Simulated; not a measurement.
## YSb (model cell, started as wurtzite): phonon inputs changed

Wanted: the effect of changed and faulty phonon settings on YSb (model cell, started as wurtzite).

Calculated with an electronic-structure code; DFT PBEsol, scalar-relativistic, plane waves, PAW.

The structure was built from a prototype and need not be the compound's stable phase.

## 1. The structure

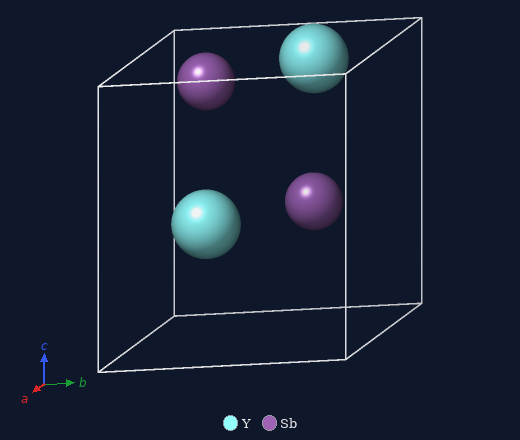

Start, viewed slightly off an axis; yttrium light teal, antimony purple.

## 2. Modes at Γ

The cell comes from relaxations at this level that are not shown. The zone centre comes first: it holds the modes that light can see, as far as symmetry allows. No field response is asked, since the mesh shows no gap.

input.yaml

```yaml
crystal:
  lattice:
    - [5.2154326923, 3.1137e-06, 0.0]
    - [-2.6077190427, 4.5166956464, 0.0]
    - [0.0, 0.0, 6.0441114428]
  atoms:
    - { symbol: "Y", position: [0.3333333333, 0.6666666667, -0.0625] }
    - { symbol: "Y", position: [0.6666666667, 0.3333333333, 0.4375] }
    - { symbol: Sb, position: [0.3333333333, 0.6666666667, 0.4375] }
    - { symbol: Sb, position: [0.6666666667, 0.3333333333, 0.9375] }
kpoints:
  mp_grid: { grid: [10, 10, 6] }
hamiltonian:
  xc: pbesol
scf:
  occupations: { method: methfessel_paxton, width: 0.15 }
output:
  eigenvalues: true
phonons:
  method: dfpt
```

Run with:

```
> dft run input.yaml --threads 4 --pin off --max-ram 7168MiB --backend cpu --events-out ev --progress --plain --runs-dir out
```

Numbers of over 12 decimals in the logs are rounded to 6 here.

What it wrote:

```text
Engine: dft, x86_64-unknown-linux-gnu
Pseudopotentials: kind: paw
Pseudopotential: Y, paw, valence charge 11, recommended cutoff 420 eV (normal), Y.paw
Pseudopotential: Sb, paw, valence charge 15, recommended cutoff 420 eV (normal), Sb.paw
Functional definition: PBEsol
  exchange = pbesol_x
  correlation = pbesol_c
Crystal: 4 atoms, lattice volume = 142.378 Å³
Basis set: ecut = 420 eV, 2763 PW (Γ), exchange–correlation on 72×72×96 points (8 copies of the dense FFT grid, shifted against one another)
Bands: 32, of which v1, the nominal top of the filled ones, is band 26 counted from 1 (25 counted from 0)
Symmetry: 24 space group operations
k-points: 172 of 600 (irreducible under 2 space group operations, time reversal used)
Non-local potential: Y, projectors of the file, l = 0: 3, l = 1: 2, l = 2: 2, l = 3: 1
Non-local potential: Sb, projectors of the file, l = 0: 2, l = 1: 2, l = 2: 2, l = 3: 2
PAW form: soft (Blöchl's): semilocal exchange-correlation on the pseudo side does not see the compensation charge
PAW frozen core: Y, regenerated for the run's functional, and the local potential with it (the file was generated under x = pbe(κ = 0.804, μ = 0.219515), c = pbe(β = 0.066725))
PAW frozen core: Sb, regenerated for the run's functional, and the local potential with it (the file was generated under x = pbe(κ = 0.804, μ = 0.219515), c = pbe(β = 0.066725))
PAW one-centre angular grid: Y, 590 points (default); XC on 64 Gauss nodes
PAW one-centre angular grid: Sb, 590 points (default); XC on 64 Gauss nodes
Initial density: superposition of atomic densities (neutral atoms: chi_scale 0, normalization atom), corrected by the library's trained network
Initial wavefunctions: pseudopotential atomic-orbital guess
Functional: x = pbesol(κ = 0.804, μ = 0.123457), c = pbesol(β = 0.046)
SCF iter   1: F=—  HF=-20409.977478 eV  |F-HF|=—  |Δ(HF+E_count)|=         —  Δρ=2.77e-3  dr2=1.07e-2  ethr=1.77e-3  ⟨swp⟩=6.0  Hψ=22206  notcnv=0
preconditioner: auto → Resta (q_TF=auto, 2.307 Å⁻¹)  ε∞=5.7  [insulator: Δε(μ)=0.107 eV  Ē_g=5.756 eV  σ=0.150 eV  W_gap=0.56  n_scr=22 (ndim 8)  ℏωp=12.4 eV  f_vac=0.094  D(μ)=0.25/eV (n_scr^D=0)  ε∞_Penn≈5.7]
SCF iter   2: F=—  HF=-20409.977541 eV  |F-HF|=—  |Δ(HF+E_count)|=   6.28e-5  S|Δr|=    0.00e0  Δρ=1.45e-3  dr2=3.89e-3  ethr=2.06e-5  ⟨swp⟩=2.8  Hψ=11409  notcnv=0
SCF iter   3: F=—  HF=-20409.977834 eV  |F-HF|=—  |Δ(HF+E_count)|=   2.94e-4  S|Δr|=    0.00e0  Δρ=2.92e-4  dr2=2.76e-4  ethr=7.48e-6  ⟨swp⟩=2.0  Hψ=6663  notcnv=0
SCF iter   4: F=—  HF=-20409.977979 eV  |F-HF|=—  |Δ(HF+E_count)|=   1.44e-4  S|Δr|=    0.00e0  Δρ=9.53e-5  dr2=3.50e-5  ethr=5.31e-7  ⟨swp⟩=2.0  Hψ=6361  notcnv=0
SCF iter   5: F=—  HF=-20409.978007 eV  |F-HF|=—  |Δ(HF+E_count)|=   2.79e-5  S|Δr|=    0.00e0  Δρ=3.84e-5  dr2=3.93e-6  ethr=6.73e-8  ⟨swp⟩=2.0  Hψ=6665  notcnv=0
SCF iter   6: F=—  HF=-20409.978008 eV  |F-HF|=—  |Δ(HF+E_count)|=   1.54e-6  S|Δr|=    0.00e0  Δρ=9.21e-6  dr2=1.57e-7  ethr=7.56e-9  ⟨swp⟩=2.5  Hψ=9219  notcnv=0
SCF iter   7: F=—  HF=-20409.978008 eV  |F-HF|=—  |Δ(HF+E_count)|=   1.70e-7  S|Δr|=    0.00e0  Δρ=1.64e-6  dr2=4.24e-9  ethr=3.01e-10  ⟨swp⟩=2.0  Hψ=6610  notcnv=0
SCF iter   8: F=—  HF=-20409.978008 eV  |F-HF|=—  |Δ(HF+E_count)|=   5.77e-9  S|Δr|=    0.00e0  Δρ=3.67e-7  dr2=2.29e-10  ethr=8.15e-12  ⟨swp⟩=3.0  Hψ=9382  notcnv=0
SCF iter   9: F=—  HF=-20409.978008 eV  |F-HF|=—  |Δ(HF+E_count)|=  3.24e-10  S|Δr|=    0.00e0  Δρ=8.68e-8  dr2=1.32e-11  ethr=1.00e-12  ⟨swp⟩=2.0  Hψ=6350  notcnv=0
SCF iter  10: F=-20409.978008 eV  HF=-20409.978008 eV  |F-HF|=7.28e-12  |Δ(HF+E_count)|=  2.55e-11  S|Δr|=    0.00e0  Δρ=1.71e-8  dr2=3.99e-13  ethr=1.00e-12  ⟨swp⟩=10.2  Hψ=23993  notcnv=0
SCF 1 converged in 10 iterations: F = -20409.978008 eV  dr2 = 3.99e-13
  greatest PAW one-centre occupation: 0.996 electrons in one spin orbital (limit 2), on the Sb atom at site 3 (counted from 0), in its partial waves of l = 2
DFPT response loops at Γ: preconditioner auto → Kerker (q_TF=auto, 2.307 Å⁻¹) (partly filled bands, converged f_vac=0.085); β = 1.00, the filter's whole step (`scf.mixing.beta` (0.50) is not read by the response loops under this deck's `scf.mixing.preconditioner`; to damp them name `kerker` or `kerker_dos`, under which they read `scf.mixing.beta`, and type it under 1.00, their step now; both keys bind the ground state too); Broyden in place of MSR1
SCF converged after 10 iterations
Stability not checked: this state was not tested for a lower state beside it, because cold or Methfessel-Paxton smearing, or corrected tetrahedra, fill the levels in a way that the test cannot read (fill_not_monotonic; see scf.lower_state_search)
Free energy (F): -20409.978008 eV
Harris-Foulkes:  -20409.978008 eV  (|F-HF|=7.28e-12)
Internal energy: -20409.978253 eV  (E = F + TS)
E sigma→0 (E₀):  -20409.978069 eV
Entropy (-TS):   0.000245 eV (0.061 meV/atom)
Fermi energy:    7.652068 eV
--- Per-component energies (eV) ---
  E_band       = -664.302266
  E_kinetic    = 1027.843880
  E_local      = -5307.763278  (includes V_loc(G=0)·N_el)
  E_nonlocal   = 833.318416
  E_hartree    = 2238.666766
  E_xc         = -619.586665
  E_vxc        = -591.304218  (∫ρ·V_xc dr)
  E_paw        = -14549.559147  (= ΣΔE_a)
  E_vpaw       = -1103.730585  (= ΣTr[D̂ρ^β])
  E_aug_tail   = 0.000001  (compensation charges beyond the density's cutoff)
  E_ewald      = -4033.859485
  E_core_change = 0.961260  (= ΣΔE_core)
  E_smearing   = 0.000245  (= −TS)
  E_closure    = -0.000000  (closes the sum)
  Σ components = -20409.978008   (vs F -20409.978008, Δ=0.00e0)
--- Band table (eV; the first three rows and the last of 172) ---
  k-point 0: bands = [... 22 lower, 5.6216, 6.0639, 6.0639, 8.4131, 8.4870, 8.4870, 9.0910, 10.3264, ... 2 higher]
  k-point 1: bands = [... 22 lower, 5.6032, 5.9576, 5.9576, 7.3200, 8.7425, 8.7425, 9.3294, 10.4334, ... 2 higher]
  k-point 2: bands = [... 22 lower, 5.5825, 5.7619, 5.7619, 6.0113, 9.3540, 9.3540, 9.6549, 10.5074, ... 2 higher]
  k-point 171: bands = [... 22 lower, 5.5784, 6.0040, 6.5126, 6.6983, 8.3821, 8.5956, 9.6178, 9.8226, ... 2 higher]
--- Phonons (Γ-DFPT): 4 representative perturbations + reference, on 172 of 600 k-points (Σ response iterations 12) ---
  k mesh reduced under 2 symmetry operations, with k and −k counted as one. Each operation leaves every solved perturbation unchanged. A smaller set is not used because it would not reduce the number of displacements times k-points to solve
  ASR residual: 6.497e-5 → 0.000e0 eV/Å²; symmetrization residual: 1.133e-4 eV/Å²
  ASR residual per site (eV/Å²): 4.73e-5 4.73e-5 6.50e-5 6.50e-5
  Γ frequencies (cm⁻¹): 0.00 0.00 0.00 68.11 68.11 76.94 156.80 163.94 163.94 167.80 167.80 182.16
  non-analytic LO–TO correction: not included (Born effective charges unavailable; polar crystals: no LO–TO splitting at Γ)
```

Elapsed: 59 s, on 4 threads of Intel Xeon 6975P-C (Granite Rapids), shared host; peak memory 2.6 GiB; 3.5 min of CPU time.

The column dr2 measures how far the density is from self-consistency, as an energy; F and HF (Harris–Foulkes) agree once it is small.

Numbers from this step:

| Item | Value |
| --- | --- |
| volume per atom | 35.59 Å³ |
| gap on the k-mesh | 0 eV |
| sum-rule residual before enforcement | 6.50e-5 eV/Å² |
| point group | 6/mmm |
| highest optical mode at the zone centre (no LO-TO term) | 182.2 cm⁻¹ |
| lowest optical zone-centre mode | 68.11 cm⁻¹ |

Patterns of degenerate modes are one choice out of their space. The modes at Γ (shares of kinetic energy by element, %):

```
mode  frequency (cm⁻¹)  symmetry  Y %  Sb %
   1               0.0  acoustic   42    58
   2               0.0  acoustic   42    58
   3               0.0  acoustic   42    58
   4              68.1       E2g   39    61
   5              68.1       E2g   39    61
   6              76.9       B1g   44    56
   7             156.8       A2u   58    42
   8             163.9       E2g   61    39
   9             163.9       E2g   61    39
  10             167.8       E1u   58    42
  11             167.8       E1u   58    42
  12             182.2       B1g   56    44
```

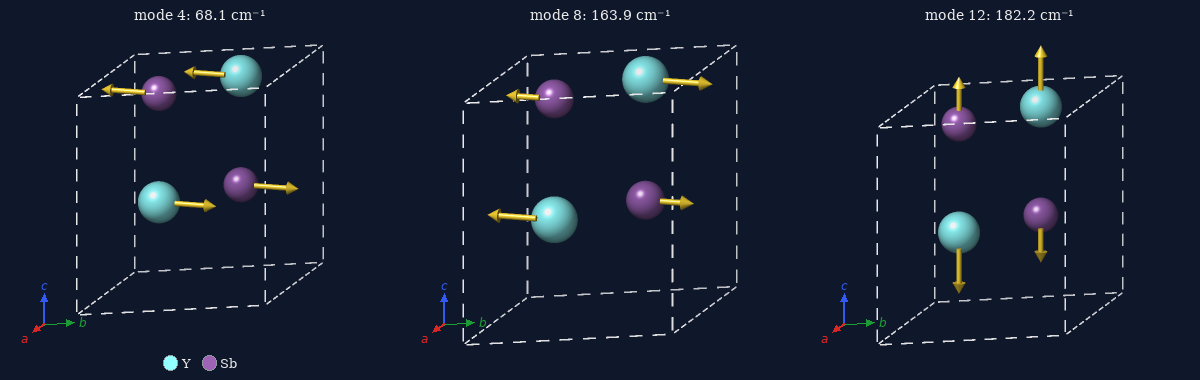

Displacement patterns of modes 4, 8 and 12 at Γ; arrows are exaggerated.

Before it was imposed, the acoustic sum rule was missed by 6.5e-5 eV/Å². Small misses are needed for a sound result but don't prove that mesh and cutoff are converged. The lowest optical mode is real, 68.1 cm⁻¹.

## 3. Response at finite wavevector

The mesh has a single point along some directions, so zone-edge points there are not solved. Linear response on a 2×2×1 q mesh gives force constants as far as a supercell of that size would.

Changes to input.yaml since step 2:

```diff
@@ -20 +20,9 @@
   method: dfpt
+  qmesh: [2, 2, 1]
+  temperatures: { t_max: 1000, t_step: 50 }
+  qpath:
+    path:
+      - [[0.0, 0.0, 0.0], [0.5, 0.0, 0.0], [0.33333333, 0.33333333, 0.0], [0.0, 0.0, 0.0], [0.0, 0.0, 0.5], [0.5, 0.0, 0.5], [0.33333333, 0.33333333, 0.5], [0.0, 0.0, 0.5]]
+      - [[0.5, 0.0, 0.5], [0.5, 0.0, 0.0]]
+      - [[0.33333333, 0.33333333, 0.5], [0.33333333, 0.33333333, 0.0]]
+    npoints: 10
```

What it wrote:

```text
[...]
Crystal: 4 atoms, lattice volume = 142.378 Å³
Basis set: ecut = 420 eV, 2763 PW (Γ), exchange–correlation on 72×72×96 points (8 copies of the dense FFT grid, shifted against one another)
Bands: 32, of which v1, the nominal top of the filled ones, is band 26 counted from 1 (25 counted from 0)
Symmetry: 24 space group operations
k-points: 56 of 600
[...]
SCF iter   1: F=—  HF=-20409.977547 eV  |F-HF|=—  |Δ(HF+E_count)|=         —  Δρ=2.77e-3  dr2=1.07e-2  ethr=1.77e-3  ⟨swp⟩=6.0  Hψ=7229  notcnv=0
[...]
SCF iter  10: F=-20409.978008 eV  HF=-20409.978008 eV  |F-HF|=7.28e-12  |Δ(HF+E_count)|=  1.46e-11  S|Δr|=    0.00e0  Δρ=1.66e-8  dr2=3.75e-13  ethr=1.00e-12  ⟨swp⟩=10.0  Hψ=7759  notcnv=0
SCF 1 converged in 10 iterations: F = -20409.978008 eV  dr2 = 3.75e-13
[...]
phonons: the bands overlap, so this run is a metal and interpolates without the dipole-dipole term. If the crystal is really an insulator or semiconductor, its LO-TO splitting is missing
NSCF: frozen V_eff on 56 k-points
[...]
DFPT response loops at q = (0, 0, 0) (fractional): preconditioner auto → Kerker (q_TF=auto, 2.307 Å⁻¹) (partly filled bands, converged f_vac=0.085); β = 1.00, the filter's whole step (`scf.mixing.beta` (0.50) is not read by the response loops under this deck's `scf.mixing.preconditioner`; to damp them name `kerker` or `kerker_dos`, under which they read `scf.mixing.beta`, and type it under 1.00, their step now; both keys bind the ground state too); Broyden in place of MSR1
[...]
SCF converged after 10 iterations
[...]
Free energy (F): -20409.978008 eV
[...]
Internal energy: -20409.978253 eV  (E = F + TS)
E sigma→0 (E₀):  -20409.978069 eV
Entropy (-TS):   0.000245 eV (0.061 meV/atom)
Fermi energy:    7.652068 eV
[...]
--- Band table (eV; the first three rows and the last of 56) ---
  k-point 0: bands = [... 22 lower, 5.6216, 6.0639, 6.0639, 8.4131, 8.4870, 8.4870, 9.0910, 10.3264, ... 2 higher]
  k-point 1: bands = [... 22 lower, 5.6032, 5.9576, 5.9576, 7.3200, 8.7425, 8.7425, 9.3294, 10.4334, ... 2 higher]
  k-point 2: bands = [... 22 lower, 5.5825, 5.7619, 5.7619, 6.0113, 9.3540, 9.3540, 9.6549, 10.5074, ... 2 higher]
  k-point 55: bands = [... 22 lower, 5.6525, 5.6525, 6.3386, 6.3386, 8.7970, 8.7970, 10.2026, 10.2026, ... 2 higher]
--- Phonons (Γ-DFPT): 4 representative perturbations + reference (Σ response iterations 12) ---
  ASR residual: 5.704e-5 → 0.000e0 eV/Å²; symmetrization residual: 2.527e-5 eV/Å²
  ASR residual per site (eV/Å²): 4.01e-5 4.01e-5 5.70e-5 5.70e-5
[...]
--- Phonons (arbitrary-q DFPT): 2 irreducible q on the 2×2×1 mesh ---
  q = [0.0000, 0.0000, 0.0000] (star 1, of the zone-centre solve; hermiticity 7.99e-6, symmetrization 3.44e-7): -0.00 -0.00 0.00 68.11 68.11 76.94 156.80 163.94 163.94 167.80 167.80 182.16
  q = [0.0000, -0.5000, 0.0000] (star 3, 6 solved perturbations in 1080 linear systems a pass and spin channel, the states on 208 of 600 k-point pairs; hermiticity 3.11e-5, symmetrization 2.06e-5): 9.97 49.12 65.89 69.04 101.40 120.93 147.71 163.50 164.28 165.76 179.63 180.04
  sum rule: each row above includes the acoustic sum rule's correction from the zone centre's row sums; it moved no ω² by more than (0.36 cm⁻¹)²
  mesh force constants: q→R imaginary residual 1.33e-17; ASR residual 5.704e-5 → 0.000e0 eV/Å²; symmetrization residual 7.994e-15 eV/Å²
  interpolated dispersion: 93 rows × 12 modes
  density of states and harmonic sums: on the 14×14×10 q-mesh, interpolated from the force constants of a 2×2×1 supercell (no non-analytic term)
  largest difference from the sums on the solved wave vectors: F 7.41e-2 eV, S 1.39e-4 and C_V 6.45e-5 eV/K
  zero-point energy: 0.088916 eV/cell   skipped modes (ω ≤ 0): 3   left out of the sums: 1.28e-4 of the cell's modes: C_V's classical limit lies that fraction below 3 k_B per atom; for a crystal, a wire or a layer, F and S can be off by more, and a phonons.interpolated_qmesh denser along its periods is the remedy for the sampling
```

Run time: 2.1 min. Hardware: 4 threads; peak memory 2.4 GiB.

Numbers from this step:

| Quantity | Value |
| --- | --- |
| sum-rule residual before enforcement | 5.70e-5 eV/Å² |
| lowest mode on the q mesh (acoustic modes at Γ apart) | 9.97 cm⁻¹ |
| highest frequency at a solved wavevector (no LO-TO term at Γ) | 182.2 cm⁻¹ |

Frequencies (cm⁻¹) solved at each irreducible wavevector; negative means imaginary. Frequencies by wavevector, by row:

```
q in reciprocal lattice units  star  mode 1  mode 2  mode 3  mode 4  mode 10  mode 11  mode 12
                        0 0 0     1       0       0       0    68.1    167.8    167.8    182.2
                     0 -0.5 0     3      10    49.1    65.9      69    165.8    179.6      180
```

Symmetry leaves 2 wavevectors to solve. The lowest mode among them, the acoustic zeros apart, lies at q = (0, -0.5, 0) and is real, 10.0 cm⁻¹.

## 4. Test: SCF threshold 1e-05 eV

The change under test: SCF threshold 1e-05 eV. Left out, the threshold of a response run is 1e-10 eV or tighter, since second derivatives need a tighter ground state than energies do; the typed value is looser. Against the base run the input also has a cap on SCF iterations.

Changes to input.yaml since step 3:

```diff
@@ -16,2 +16,4 @@
   occupations: { method: methfessel_paxton, width: 0.15 }
+  max_iter: 70
+  convergence: { dr2_threshold: 1.0e-05 }
 output:
```

What it wrote:

```text
Engine: dft, x86_64-unknown-linux-gnu
Pseudopotentials: kind: paw
Pseudopotential: Y, paw, valence charge 11, recommended cutoff 420 eV (normal), Y.paw
Pseudopotential: Sb, paw, valence charge 15, recommended cutoff 420 eV (normal), Sb.paw
Functional definition: PBEsol
  exchange = pbesol_x
  correlation = pbesol_c
Crystal: 4 atoms, lattice volume = 142.378 Å³
Basis set: ecut = 420 eV, 2763 PW (Γ), exchange–correlation on 72×72×96 points (8 copies of the dense FFT grid, shifted against one another)
Bands: 32, of which v1, the nominal top of the filled ones, is band 26 counted from 1 (25 counted from 0)
Symmetry: 24 space group operations
k-points: 56 of 600
Non-local potential: Y, projectors of the file, l = 0: 3, l = 1: 2, l = 2: 2, l = 3: 1
Non-local potential: Sb, projectors of the file, l = 0: 2, l = 1: 2, l = 2: 2, l = 3: 2
PAW form: soft (Blöchl's): semilocal exchange-correlation on the pseudo side does not see the compensation charge
PAW frozen core: Y, regenerated for the run's functional, and the local potential with it (the file was generated under x = pbe(κ = 0.804, μ = 0.219515), c = pbe(β = 0.066725))
PAW frozen core: Sb, regenerated for the run's functional, and the local potential with it (the file was generated under x = pbe(κ = 0.804, μ = 0.219515), c = pbe(β = 0.066725))
PAW one-centre angular grid: Y, 590 points (default); XC on 64 Gauss nodes
PAW one-centre angular grid: Sb, 590 points (default); XC on 64 Gauss nodes
Initial density: superposition of atomic densities (neutral atoms: chi_scale 0, normalization atom), corrected by the library's trained network
Initial wavefunctions: pseudopotential atomic-orbital guess
Functional: x = pbesol(κ = 0.804, μ = 0.123457), c = pbesol(β = 0.046)
SCF iter   1: F=—  HF=-20409.977547 eV  |F-HF|=—  |Δ(HF+E_count)|=         —  Δρ=2.77e-3  dr2=1.07e-2  ethr=1.77e-3  ⟨swp⟩=6.0  Hψ=7229  notcnv=0
preconditioner: auto → Resta (q_TF=auto, 2.307 Å⁻¹)  ε∞=5.7  [insulator: Δε(μ)=0.107 eV  Ē_g=5.756 eV  σ=0.150 eV  W_gap=0.56  n_scr=22 (ndim 8)  ℏωp=12.4 eV  f_vac=0.094  D(μ)=0.25/eV (n_scr^D=0)  ε∞_Penn≈5.7]
SCF iter   2: F=—  HF=-20409.977534 eV  |F-HF|=—  |Δ(HF+E_count)|=   1.33e-5  S|Δr|=    0.00e0  Δρ=1.45e-3  dr2=3.88e-3  ethr=2.07e-5  ⟨swp⟩=2.8  Hψ=3726  notcnv=0
SCF iter   3: F=—  HF=-20409.977832 eV  |F-HF|=—  |Δ(HF+E_count)|=   2.99e-4  S|Δr|=    0.00e0  Δρ=2.94e-4  dr2=2.79e-4  ethr=7.47e-6  ⟨swp⟩=2.0  Hψ=2170  notcnv=0
SCF iter   4: F=—  HF=-20409.977977 eV  |F-HF|=—  |Δ(HF+E_count)|=   1.45e-4  S|Δr|=    0.00e0  Δρ=9.46e-5  dr2=3.41e-5  ethr=5.37e-7  ⟨swp⟩=2.0  Hψ=2103  notcnv=0
SCF iter   5: F=-20409.978007 eV  HF=-20409.978007 eV  |F-HF|=3.73e-7  |Δ(HF+E_count)|=   2.96e-5  S|Δr|=    0.00e0  Δρ=3.58e-5  dr2=3.38e-6  ethr=1.92e-8  ⟨swp⟩=14.4  Hψ=16112  notcnv=0
SCF 1 converged in 5 iterations: F = -20409.978007 eV  dr2 = 3.38e-6
[...]
phonons: the bands overlap, so this run is a metal and interpolates without the dipole-dipole term. If the crystal is really an insulator or semiconductor, its LO-TO splitting is missing
NSCF: frozen V_eff on 56 k-points
NSCF: frozen V_eff on 208 k-points
DFPT response loops at q = (0, 0, 0) (fractional): preconditioner auto → Kerker (q_TF=auto, 2.307 Å⁻¹) (partly filled bands, converged f_vac=0.085); β = 1.00, the filter's whole step (`scf.mixing.beta` (0.50) is not read by the response loops under this deck's `scf.mixing.preconditioner`; to damp them name `kerker` or `kerker_dos`, under which they read `scf.mixing.beta`, and type it under 1.00, their step now; both keys bind the ground state too); Broyden in place of MSR1
NSCF: frozen V_eff on 416 k-points
DFPT response loops at q = (0, -0.5, 0) (fractional): mixed as the last ones told, above
```

The job ended after 61 s (4 threads; peak memory 2.4 GiB).

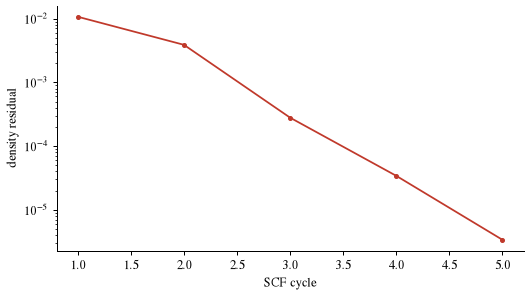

Residual by cycle in this run.

The run was cut off at its time limit.

After 5 cycles the residual stands at 3.4e-6.

The program's message: “Warning: RAYON_”

The fault put into the input: an SCF threshold too loose for phonons.

(Continued in part 2 of 2.)

[Logs are printed without paths, hosts, clocks, repeated set-up lines and the standing remarks that a program may print on its own settings, such as how far it seeks lower states.]

[Hosts, paths, dates, database ids (printed as entryN), source tags and the programs' standing remarks are cut or masked in the printed files.]
